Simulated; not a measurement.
**FGeH$_{4}$NO (SMILES [NH2][GeH]([OH])[F]): density, localisation and related maps**

The calculation's input:

```
crystal:
  periodic: [false, false, false]
  atoms:
    - {symbol: N, position_ang: [-0.584242, 1.281609, 0.071889]}
    - {symbol: Ge, position_ang: [0.429993, -0.176885, -0.207171]}
    - {symbol: O, position_ang: [0.332468, -1.106850, 1.282329]}
    - {symbol: F, position_ang: [-0.199553, -1.257313, -1.429244]}
    - {symbol: H, position_ang: [-1.504761, 1.112032, 0.449350]}
    - {symbol: H, position_ang: [-0.622144, 1.962897, -0.670626]}
    - {symbol: H, position_ang: [1.842246, 0.178432, -0.672158]}
    - {symbol: H, position_ang: [0.398191, -2.051122, 1.119730]}
basis:
  gaussian: {orbitals: def2-TZVPP}
hamiltonian: {xc: pbe0, dispersion: d4}
output: {orbitals: {seedname: orbitals}}
```

Run with:

```sh
dft run in.yaml --threads 2 --pin off --events-out ev --progress --plain --max-ram 4352MiB
```

Geometry: PBE0-D4/def2-TZVP.

These are results of RKS PBE0-D4/def2-TZVPP, not measurements.

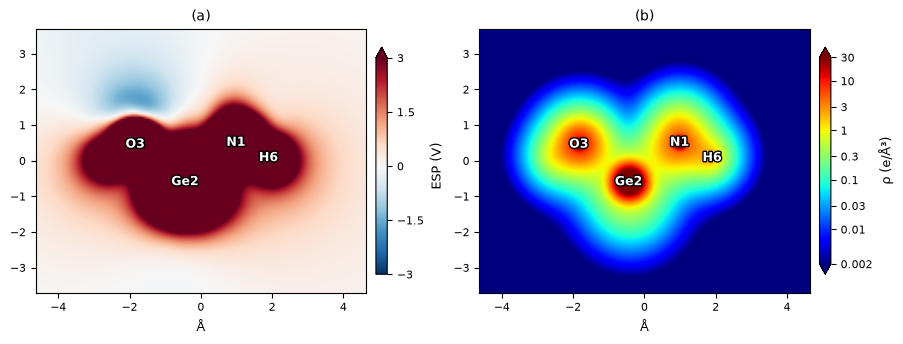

Figure 1. (a) electrostatic potential; (b) total electron density on the plane of atoms Ge2, N1 and H6.

**Interpret the plot.**

Atoms in the plane: N, Ge, O and H.
Ge–O (1.76 Å): the density is about 1 e/Å³ at the midpoint.
Ge–N (1.80 Å): ρ at the midpoint is about 1.1 e/Å³.
N–H (1.01 Å): the density is about 2.9 e/Å³ at the midpoint.
In this plane, outside the dense part of the molecule, the potential is most negative (−1.6 V) near O3.

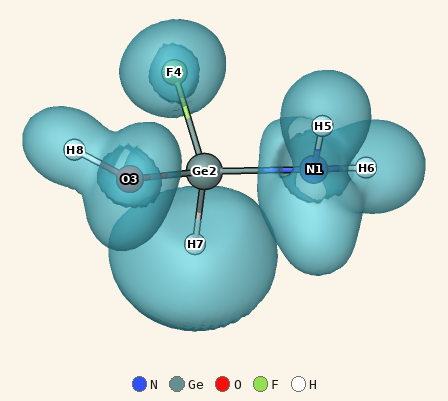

Figure 2. Isosurface of the ELF at 0.75 (cyan), seen from one side. Core shells and regions of very low density are left out.

**Describe the localisation domains.**

The surface consists of one region around a hydrogen nucleus, one region wrapped around F (its valence shell), one joined region spread over several atoms (H, N), in which their bonds and any lone pairs are merged and one joined region spread over several atoms (H, O), in which their bonds and any lone pairs are merged. Along the contacts the grid gives the following. Ge–F (1.75 Å): the ELF peaks at about 0.80 in the valence shell of F, 0.5 Å from its nucleus, and is about 0.20 at the midpoint. Ge–O (1.76 Å): the ELF peaks at about 0.85 in the valence shell of O, 0.6 Å from its nucleus, and is about 0.30 at the midpoint.

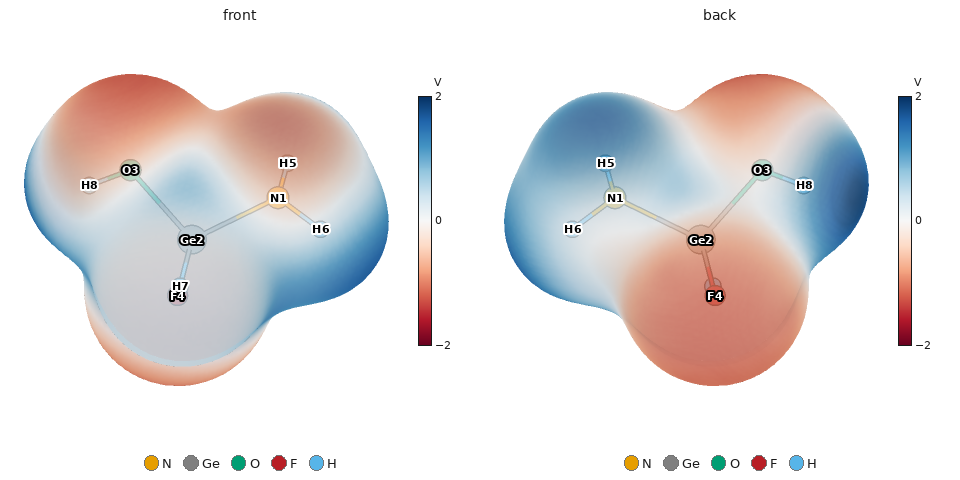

Figure 3. The electrostatic potential painted on the density surface at 0.001 e/bohr³, seen from the front and from behind; the colour scale runs from red (negative) to blue (positive).

**Where is the surface potential most negative and most positive?**

The most negative region (about −1.2 V) lies over O3, the most positive (about +1.9 V) over H8. O3 is a likely acceptor of a hydrogen bond.

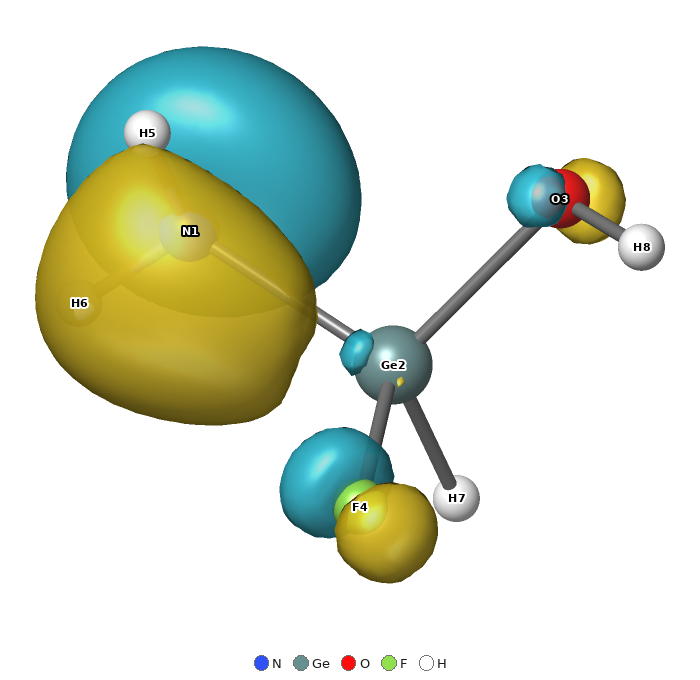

Figure 4. The HOMO at ±0.15 Å⁻³ᐟ² (yellow and cyan are the two phases), seen at an oblique angle.

**Describe this orbital and give its energy.**

It lies mainly on N1 (about 70 %) and Ge2 (about 10 %); largely a lone pair of N1. Its energy is −8.14 eV.

Timing: a run of the PBE0-D4/def2-TZVPP single point behind this (8 atoms in its input) took 3.9 s on 2 threads of Arm Neoverse V1. The host was shared with other jobs. The program was a development build.
